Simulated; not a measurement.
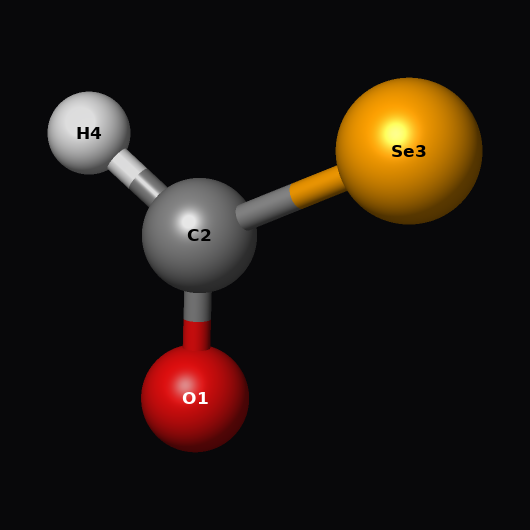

The atoms are numbered. State: neutral, doublet. Computed geometry: PBE-D4/def2-SVP optimisation. No frequency run is at hand to confirm it as a minimum.

Give the bond lengths.

```tsv
bond	length (Å)
O1–C2	1.218
C2–Se3	1.908
C2–H4	1.122
```

Time and hardware: the calculation behind this (4 atoms in its input) took 12 s (wall time) on 2 threads of Arm Neoverse V2. The host was shared, so the time is rough. The program was a development build.
